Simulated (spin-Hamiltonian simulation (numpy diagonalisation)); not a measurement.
# Angular dependence of the EPR lines of Fe³⁺

Each point is a computed resonance of Fe³⁺ at 9.4 GHz for one direction of the field in the xy plane; larger points absorb more strongly. Spin S = 5/2; g = 2.0098; D = 18800 MHz; E = 6270 MHz. Nuclei are left out.

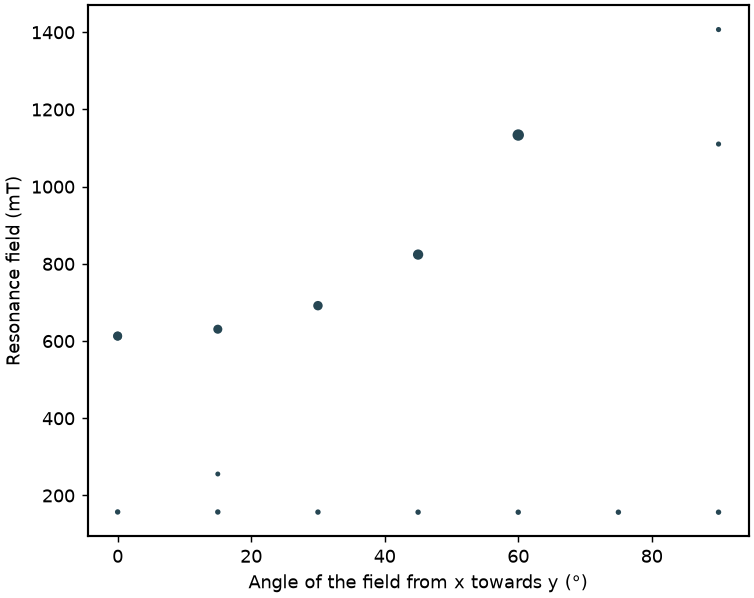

A spin of 5/2 has five allowed transitions in a strong field. With the field along x the lines run from 157.3 to 613.4 mT.
